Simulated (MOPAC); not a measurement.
# Geometry relaxation, with input and output: SnF$_{4}$

The run: geometry relaxation of SnF$_{4}$, SMILES [F][Sn]([F])([F])[F]. Method and program: PM6, closed shell (MOPAC 23.2.5).

The atoms were displaced at random from an optimised geometry.

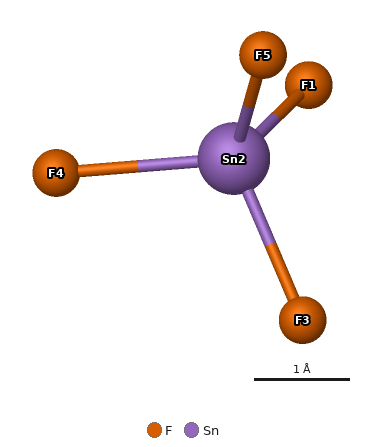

**Figure 1.** The input geometry (ball-and-stick view, seen at a tilt; atoms are numbered from 1 in the order of the input). Sticks mark near contacts.

**Summary**

- outcome: converged
- total energy: −72.074410 hartree
- dispersion energy: 0.000000 hartree
- heat of formation: −250.61 kcal/mol
- basis functions: 20
- largest force: 0.000 eV/Å
- HOMO: −14.44 eV
- LUMO: −2.58 eV
- dipole moment: 0.00 D
- hardware: 1 thread of Arm Neoverse N1, 98 GiB of memory available, shared host
- peak memory: 0.092 GiB

**Remarks**

MOPAC's energies along a path are heats of formation.

**Input (f4sn.mop)**
```
pm6 disp ef cycles=300 charge=0 gnorm=0.01 mullik precise aux(precision=9) threads=1
F4Sn

F 0.132507 1 -0.872191 1 1.651323 1
Sn 0.004219 1 -0.003498 1 -0.008376 1
F -1.293308 1 1.342248 1 0.081438 1
F -0.490345 1 -1.265588 1 -1.334361 1
F 1.658786 1 0.729504 1 -0.454427 1
```

Run as:
```bash
mopac f4sn.mop
```

**What the program printed**
```
MOPAC v23.2.5
PM6 CALCULATION RESULTS

 *  PM6        - The PM6 Hamiltonian to be used
 *
 *
 *
 *                 CHARGE ON SYSTEM = 0
 *
 *
 *
 *  PRECISE    - TIGHTER CRITERIA TO BE USED
 *  EF         - USE EF ROUTINE FOR MINIMUM SEARCH
 *  THREADS=1  - MULTI-THREADING NOT USED
 *  CYCLES=    - DO A MAXIMUM OF 300 STEPS
 *  GNORM      - EXIT WHEN GRADIENT NORM DROPS BELOW 0.010
 *  AUX        - OUTPUT AUXILIARY INFORMATION
 *  DISP       - PRINT DISPERSION AND HYDROGEN BOND ENERGIES
 *  MULLIK     - THE MULLIKEN ANALYSIS TO BE PERFORMED
pm6 disp ef cycles=300 charge=0 gnorm=0.01 mullik precise aux(precision=9) threads=1
 F4Sn

   ATOM   CHEMICAL          X               Y               Z
  NUMBER   SYMBOL      (ANGSTROMS)     (ANGSTROMS)     (ANGSTROMS)

     1       F          0.13250700  *  -0.87219100  *   1.65132300  *
     2      Sn          0.00421900  *  -0.00349800  *  -0.00837600  *
     3       F         -1.29330800  *   1.34224800  *   0.08143800  *
     4       F         -0.49034500  *  -1.26558800  *  -1.33436100  *
     5       F          1.65878600  *   0.72950400  *  -0.45442700  *

          CARTESIAN COORDINATES

    NO.       ATOM           X           Y           Z

     1         F          0.1325     -0.8722      1.6513
     2        Sn          0.0042     -0.0035     -0.0084
     3         F         -1.2933      1.3422      0.0814
     4         F         -0.4903     -1.2656     -1.3344
     5         F          1.6588      0.7295     -0.4544

           Empirical Formula: F4 Sn  =     5 atoms

      MOLECULAR POINT GROUP   :   C1

      RHF CALCULATION, NO. OF DOUBLY OCCUPIED LEVELS = 16

          Geometry optimization using EF

          DIAGONAL MATRIX USED AS START HESSIAN
```

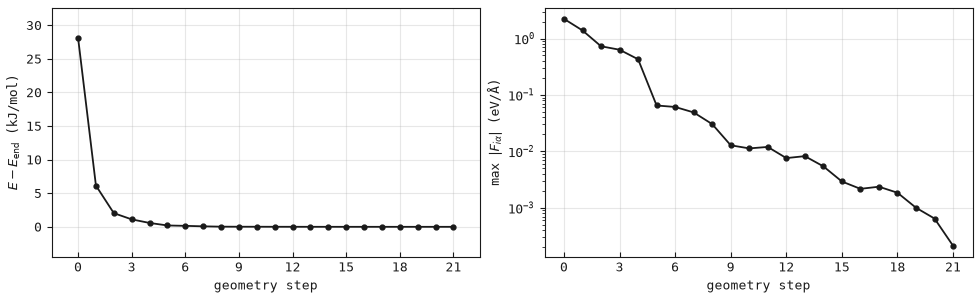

**Figure 2.** Progress of the relaxation, step by step (steps are counted from 0).

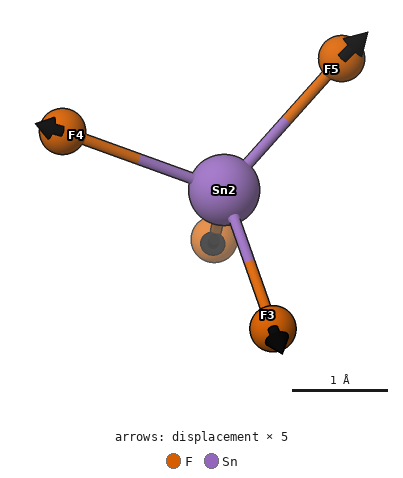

**Figure 3.** The starting structure with the displacements as black arrows, magnified 5 times (ball-and-stick view, seen at a tilt). The two geometries are laid on each other by the best rigid fit. The energy falls by 28.1 kJ/mol in 21 geometry steps. The largest force component goes from 2.2 to 0.00021 eV/Å. The atom that moves furthest after the best rigid fit is F5 (0.081 Å). Largest moves by element: F 0.081 Å, Sn 0.012 Å. Among the contacts that change: Sn2–F5 1.864 → 1.950 Å, Sn2–F3 1.872 → 1.950 Å, F1–Sn2 1.878 → 1.950 Å, Sn2–F4 1.896 → 1.950 Å. (Atoms are counted from 1 in the order of the input.)

```
 CYCLE:     1 TIME:   0.000 TIME LEFT:  2.00D  GRAD.:    99.343 HEAT: -243.8824
 CYCLE:     2 TIME:   0.008 TIME LEFT:  2.00D  GRAD.:    49.356 HEAT: -249.1412
 CYCLE:     3 TIME:   0.000 TIME LEFT:  2.00D  GRAD.:    25.791 HEAT: -250.1208
 CYCLE:     4 TIME:   0.000 TIME LEFT:  2.00D  GRAD.:    22.882 HEAT: -250.3420
 CYCLE:     5 TIME:   0.008 TIME LEFT:  2.00D  GRAD.:    14.792 HEAT: -250.4697
 CYCLE:     6 TIME:   0.000 TIME LEFT:  2.00D  GRAD.:     2.972 HEAT: -250.5590
 CYCLE:     7 TIME:   0.000 TIME LEFT:  2.00D  GRAD.:     2.385 HEAT: -250.5726
 CYCLE:     8 TIME:   0.000 TIME LEFT:  2.00D  GRAD.:     2.528 HEAT: -250.5900
 CYCLE:     9 TIME:   0.000 TIME LEFT:  2.00D  GRAD.:     1.583 HEAT: -250.6019
 CYCLE:    10 TIME:   0.008 TIME LEFT:  2.00D  GRAD.:     0.527 HEAT: -250.6040
 CYCLE:    11 TIME:   0.000 TIME LEFT:  2.00D  GRAD.:     0.482 HEAT: -250.6046
 CYCLE:    12 TIME:   0.000 TIME LEFT:  2.00D  GRAD.:     0.451 HEAT: -250.6060
 CYCLE:    13 TIME:   0.000 TIME LEFT:  2.00D  GRAD.:     0.311 HEAT: -250.6065
 CYCLE:    14 TIME:   0.000 TIME LEFT:  2.00D  GRAD.:     0.343 HEAT: -250.6069
 CYCLE:    15 TIME:   0.008 TIME LEFT:  2.00D  GRAD.:     0.243 HEAT: -250.6071
 CYCLE:    16 TIME:   0.000 TIME LEFT:  2.00D  GRAD.:     0.146 HEAT: -250.6074
 CYCLE:    17 TIME:   0.000 TIME LEFT:  2.00D  GRAD.:     0.107 HEAT: -250.6075
 CYCLE:    18 TIME:   0.000 TIME LEFT:  2.00D  GRAD.:     0.102 HEAT: -250.6076
 CYCLE:    19 TIME:   0.008 TIME LEFT:  2.00D  GRAD.:     0.084 HEAT: -250.6076
 CYCLE:    20 TIME:   0.000 TIME LEFT:  2.00D  GRAD.:     0.049 HEAT: -250.6076
 CYCLE:    21 TIME:   0.000 TIME LEFT:  2.00D  GRAD.:     0.027 HEAT: -250.6076
 CYCLE:    22 TIME:   0.000 TIME LEFT:  2.00D  GRAD.:     0.010 HEAT: -250.6076

     GRADIENT =  0.00982 IS LESS THAN CUTOFF =  0.01000

 -------------------------------------------------------------------------------
 pm6 disp ef cycles=300 charge=0 gnorm=0.01 mullik precise aux(precision=9) threads=1
 F4Sn

     GEOMETRY OPTIMISED USING EIGENVECTOR FOLLOWING (EF).
     SCF FIELD WAS ACHIEVED

                              PM6 CALCULATION

          FINAL HEAT OF FORMATION =       -250.60763 KCAL/MOL =   -1048.54234 KJ/MOL

          TOTAL ENERGY            =     -45227.37502 KCAL/MOL = ELECTRONIC ENERGY + CORE-CORE REPULSION
          ENERGY OF ATOMS         =      44976.76739 KCAL/MOL
                              SUM =       -250.60763 KCAL/MOL
          DISPERSION ENERGY       =          0.00000 KCAL/MOL
                              SUM =       -250.60763 KCAL/MOL = FINAL HEAT OF FORMATION

          TOTAL ENERGY            =      -1961.24461 EV
          ELECTRONIC ENERGY       =      -3887.04421 EV
          CORE-CORE REPULSION     =       1925.79960 EV
          COSMO AREA              =        112.55 SQUARE ANGSTROMS
          COSMO VOLUME            =        100.00 CUBIC ANGSTROMS

          GRADIENT NORM           =          0.00982          =       0.00439 PER ATOM
          IONIZATION POTENTIAL    =         14.438771 EV
          HOMO LUMO ENERGIES (EV) =        -14.439 -2.579
          NO. OF FILLED LEVELS    =         16
          MOLECULAR WEIGHT        =        194.6836         POINT GROUP:  Td

          MOLECULAR DIMENSIONS (Angstroms)

            Atom       Atom       Distance
            F     5    F     1     3.18411
            F     4    F     3     3.18403
            F     1    F     3     2.25120

          SCF CALCULATIONS        =         24

          WALL-CLOCK TIME         =      0.055 SECONDS
          COMPUTATION TIME        =      0.050 SECONDS

   ATOM   CHEMICAL          X               Y               Z
  NUMBER   SYMBOL      (ANGSTROMS)     (ANGSTROMS)     (ANGSTROMS)

     1       F          0.13421986  *  -0.90513204  *   1.71608945  *
     2      Sn          0.00282197  *  -0.01153277  *  -0.01184586  *
     3       F         -1.34175786  *   1.39706786  *   0.08559955  *
     4       F         -0.51031150  *  -1.30678829  *  -1.37586861  *
     5       F          1.72898133  *   0.76890817  *  -0.47317456  *

                             CARTESIAN COORDINATES

   1    F        0.134219859    -0.905132037     1.716089449
   2   Sn        0.002821973    -0.011532774    -0.011845861
   3    F       -1.341757855     1.397067860     0.085599546
   4    F       -0.510311501    -1.306788290    -1.375868607
   5    F        1.728981330     0.768908173    -0.473174562

           Empirical Formula: F4 Sn  =     5 atoms

      MOLECULAR POINT GROUP   :   Td

                  EIGENVALUES
 -39.22325 -39.22314 -39.22292 -39.09945 -17.73939 -16.18606 -16.18603 -16.18600
 -15.63186 -15.63178 -15.63177 -15.62941 -15.62940 -14.43909 -14.43894 -14.43877
  -2.57888   1.53759   1.53791   1.53822

              NET ATOMIC CHARGES AND DIPOLE CONTRIBUTIONS

  ATOM NO.   TYPE          CHARGE      No. of ELECS.   s-Pop       p-Pop
    1          F          -0.522149        7.5221     1.97759     5.54456
    2         Sn           2.088601        1.9114     0.88311     1.02829
    3          F          -0.522157        7.5222     1.97759     5.54457
    4          F          -0.522148        7.5221     1.97759     5.54456
    5          F          -0.522148        7.5221     1.97759     5.54456
 DIPOLE           X         Y         Z       TOTAL
 POINT-CHG.     0.000    -0.001    -0.000     0.001
 HYBRID         0.000    -0.000    -0.000     0.000
 SUM            0.000    -0.001    -0.000     0.001

          ATOMIC ORBITAL ELECTRON POPULATIONS

     Atom    s        px        py        pz
    1  F   1.97759   1.98552   1.89968   1.65936
    2 Sn   0.88311   0.34275   0.34278   0.34276
    3  F   1.97759   1.78879   1.76941   1.98637
    4  F   1.97759   1.95848   1.80308   1.78299
    5  F   1.97759   1.66004   1.92049   1.96403

           MULLIKEN POPULATION ANALYSIS

        MULLIKEN POPULATIONS AND CHARGES

      NO.  ATOM   POPULATION      CHARGE
        1    F     7.536759     -0.536759
        2   Sn     1.852958      2.147042
        3    F     7.536767     -0.536767
        4    F     7.536758     -0.536758
        5    F     7.536759     -0.536759

          Chemical-Potential Equalization

          Energy                    =                  NaN   kcal/mol
          Pot(1)                    =                  NaN   eV
          Dipole correction(1)      =                  NaN   au

 *                    *
 * JOB ENDED NORMALLY *
 *                    *

 TOTAL JOB TIME:             0.05 SECONDS

 == MOPAC DONE ==
```

**Trajectory as extended XYZ (Å, eV, eV/Å), 19 of the 22 frames kept, from step=0 to step=21**
```
5
Properties=species:S:1:pos:R:3:forces:R:3 step=0 energy=-10.57574
F     0.1325   -0.8722    1.6513    0.1353  -0.9395   1.8177
Sn    0.0042   -0.0035   -0.0084   -0.4191  -0.7086  -0.2977
F    -1.2933    1.3422    0.0814   -1.5530   1.6232   0.1116
F    -0.4903   -1.2656   -1.3344   -0.3930  -0.9811  -1.0343
F     1.6588    0.7295   -0.4544    2.2298   1.0060  -0.5973
5
Properties=species:S:1:pos:R:3:forces:R:3 step=1 energy=-10.80379
F     0.1351   -0.9068    1.7917   -0.1072   0.6208  -1.3884
Sn   -0.0014   -0.0208   -0.0228   -0.0931  -0.6569   1.3241
F    -1.3248    1.4081    0.0928   -0.0070  -0.0567  -0.0097
F    -0.4959   -1.2973   -1.4159    0.0040   0.0349   0.1114
F     1.7071    0.7731   -0.4886    0.2034   0.0579  -0.0374
5
Properties=species:S:1:pos:R:3:forces:R:3 step=2 energy=-10.84626
F     0.1332   -0.8916    1.7454   -0.0008  -0.0952   0.0958
Sn   -0.0029   -0.0325    0.0079    0.0260   0.2902  -0.7281
F    -1.3282    1.4165    0.0821    0.1967  -0.2936   0.0179
F    -0.4960   -1.2988   -1.4242    0.1103   0.3027   0.4618
F     1.7164    0.7804   -0.5002   -0.3322  -0.2041   0.1526
5
Properties=species:S:1:pos:R:3:forces:R:3 step=4 energy=-10.86139
F     0.1327   -0.8948    1.7331   -0.0133   0.0265  -0.1077
Sn   -0.0013   -0.0163   -0.0074   -0.0065  -0.4289   0.0009
F    -1.3223    1.3955    0.0893   -0.2503   0.2262   0.0207
F    -0.4968   -1.3004   -1.3977    0.0167   0.0775   0.1346
F     1.7077    0.7657   -0.4831    0.2535   0.0987  -0.0484
5
Properties=species:S:1:pos:R:3:forces:R:3 step=5 energy=-10.86527
F     0.1323   -0.8945    1.7323   -0.0064  -0.0224  -0.0220
Sn   -0.0012   -0.0228   -0.0067   -0.0134   0.0637  -0.0597
F    -1.3272    1.4049    0.0893   -0.0110  -0.0394   0.0043
F    -0.4967   -1.2999   -1.3968   -0.0081   0.0067   0.0650
F     1.7129    0.7716   -0.4851    0.0389  -0.0086   0.0124
5
Properties=species:S:1:pos:R:3:forces:R:3 step=6 energy=-10.86585
F     0.1320   -0.8957    1.7288   -0.0051  -0.0234  -0.0105
Sn   -0.0014   -0.0211   -0.0084    0.0236   0.0613  -0.0072
F    -1.3277    1.4034    0.0901   -0.0399  -0.0029   0.0031
F    -0.4971   -1.3008   -1.3917   -0.0249  -0.0341   0.0090
F     1.7144    0.7710   -0.4832    0.0463  -0.0009   0.0056
5
Properties=species:S:1:pos:R:3:forces:R:3 step=7 energy=-10.86661
F     0.1312   -0.8995    1.7225   -0.0029  -0.0149  -0.0047
Sn   -0.0008   -0.0171   -0.0109    0.0347   0.0309   0.0333
F    -1.3307    1.4025    0.0916   -0.0490   0.0190  -0.0014
F    -0.4987   -1.3052   -1.3838   -0.0301  -0.0435  -0.0247
F     1.7183    0.7701   -0.4801    0.0473   0.0085  -0.0026
5
Properties=species:S:1:pos:R:3:forces:R:3 step=8 energy=-10.86713
F     0.1302   -0.9046    1.7157    0.0001  -0.0037   0.0023
Sn    0.0002   -0.0124   -0.0129    0.0304  -0.0004   0.0302
F    -1.3354    1.4023    0.0927   -0.0304   0.0141  -0.0071
F    -0.5011   -1.3113   -1.3758   -0.0209  -0.0165  -0.0223
F     1.7239    0.7697   -0.4772    0.0208   0.0066  -0.0030
5
Properties=species:S:1:pos:R:3:forces:R:3 step=9 energy=-10.86722
F     0.1298   -0.9070    1.7138    0.0017   0.0013   0.0038
Sn    0.0011   -0.0108   -0.0129    0.0072  -0.0052   0.0025
F    -1.3380    1.4027    0.0922   -0.0018  -0.0097  -0.0088
F    -0.5028   -1.3134   -1.3738   -0.0085   0.0128   0.0013
F     1.7264    0.7700   -0.4767    0.0014   0.0008   0.0012
5
Properties=species:S:1:pos:R:3:forces:R:3 step=10 energy=-10.86724
F     0.1300   -0.9068    1.7145    0.0017   0.0008   0.0029
Sn    0.0012   -0.0112   -0.0125    0.0078  -0.0023  -0.0010
F    -1.3379    1.4024    0.0915   -0.0024  -0.0095  -0.0074
F    -0.5030   -1.3125   -1.3746   -0.0081   0.0113   0.0029
F     1.7261    0.7701   -0.4772    0.0010  -0.0004   0.0026
5
Properties=species:S:1:pos:R:3:forces:R:3 step=12 energy=-10.86732
F     0.1306   -0.9073    1.7164    0.0031   0.0029  -0.0007
Sn    0.0026   -0.0117   -0.0108   -0.0004   0.0020  -0.0076
F    -1.3393    1.3996    0.0872   -0.0011  -0.0050   0.0000
F    -0.5061   -1.3081   -1.3755   -0.0043   0.0017   0.0019
F     1.7265    0.7703   -0.4779    0.0027  -0.0016   0.0063
5
Properties=species:S:1:pos:R:3:forces:R:3 step=13 energy=-10.86735
F     0.1312   -0.9079    1.7150    0.0042   0.0047   0.0009
Sn    0.0035   -0.0107   -0.0114   -0.0043  -0.0046   0.0036
F    -1.3412    1.3977    0.0860   -0.0013   0.0027   0.0006
F    -0.5089   -1.3078   -1.3735   -0.0027  -0.0039  -0.0082
F     1.7284    0.7700   -0.4761    0.0041   0.0012   0.0032
5
Properties=species:S:1:pos:R:3:forces:R:3 step=14 energy=-10.86735
F     0.1313   -0.9074    1.7154    0.0038   0.0037   0.0004
Sn    0.0033   -0.0110   -0.0114   -0.0026  -0.0028   0.0013
F    -1.3408    1.3979    0.0863   -0.0015   0.0014   0.0002
F    -0.5086   -1.3078   -1.3741   -0.0026  -0.0024  -0.0054
F     1.7282    0.7700   -0.4761    0.0029   0.0001   0.0035
5
Properties=species:S:1:pos:R:3:forces:R:3 step=15 energy=-10.86737
F     0.1323   -0.9054    1.7164    0.0023   0.0000  -0.0005
Sn    0.0030   -0.0118   -0.0117   -0.0005   0.0015  -0.0029
F    -1.3405    1.3977    0.0867   -0.0013  -0.0010  -0.0010
F    -0.5091   -1.3075   -1.3759   -0.0002   0.0020   0.0021
F     1.7281    0.7700   -0.4749   -0.0003  -0.0025   0.0023
5
Properties=species:S:1:pos:R:3:forces:R:3 step=16 energy=-10.86737
F     0.1327   -0.9052    1.7163    0.0021  -0.0004  -0.0003
Sn    0.0031   -0.0118   -0.0119   -0.0011   0.0012  -0.0013
F    -1.3409    1.3973    0.0865   -0.0012   0.0001  -0.0010
F    -0.5098   -1.3073   -1.3758    0.0005   0.0013   0.0012
F     1.7285    0.7698   -0.4742   -0.0003  -0.0022   0.0014
5
Properties=species:S:1:pos:R:3:forces:R:3 step=18 energy=-10.86737
F     0.1334   -0.9050    1.7161    0.0017  -0.0006   0.0000
Sn    0.0032   -0.0116   -0.0120   -0.0019   0.0004   0.0008
F    -1.3415    1.3968    0.0861   -0.0008   0.0012  -0.0007
F    -0.5107   -1.3070   -1.3757    0.0011   0.0004  -0.0002
F     1.7290    0.7695   -0.4734   -0.0001  -0.0014   0.0001
5
Properties=species:S:1:pos:R:3:forces:R:3 step=19 energy=-10.86737
F     0.1336   -0.9052    1.7162    0.0009  -0.0001  -0.0001
Sn    0.0029   -0.0116   -0.0119   -0.0004   0.0004  -0.0007
F    -1.3414    1.3971    0.0859   -0.0006   0.0000  -0.0004
F    -0.5101   -1.3070   -1.3758    0.0003   0.0007   0.0006
F     1.7288    0.7693   -0.4736   -0.0002  -0.0010   0.0006
5
Properties=species:S:1:pos:R:3:forces:R:3 step=20 energy=-10.86737
F     0.1340   -0.9052    1.7161    0.0003   0.0000   0.0000
Sn    0.0028   -0.0116   -0.0118    0.0001   0.0002  -0.0006
F    -1.3416    1.3972    0.0857   -0.0003  -0.0001  -0.0001
F    -0.5102   -1.3069   -1.3759    0.0000   0.0004   0.0004
F     1.7289    0.7690   -0.4734   -0.0001  -0.0005   0.0004
5
Properties=species:S:1:pos:R:3:forces:R:3 step=21 energy=-10.86738
F     0.1342   -0.9051    1.7161    0.0002   0.0000   0.0000
Sn    0.0028   -0.0115   -0.0118   -0.0002   0.0002   0.0000
F    -1.3418    1.3971    0.0856   -0.0001  -0.0001   0.0000
F    -0.5103   -1.3068   -1.3759    0.0000   0.0001   0.0000
F     1.7290    0.7689   -0.4732    0.0001  -0.0002   0.0001
```

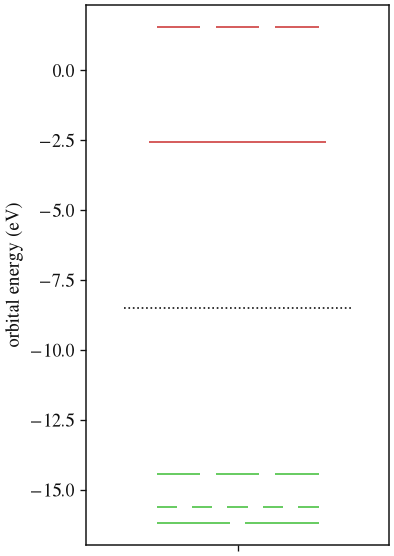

**Figure 4.** Orbital energies near the frontier; the dotted line parts filled from empty levels, and levels within 0.02 eV of each other stand side by side. Highest filled −14.44 eV, lowest empty −2.58 eV, 11.86 eV apart.
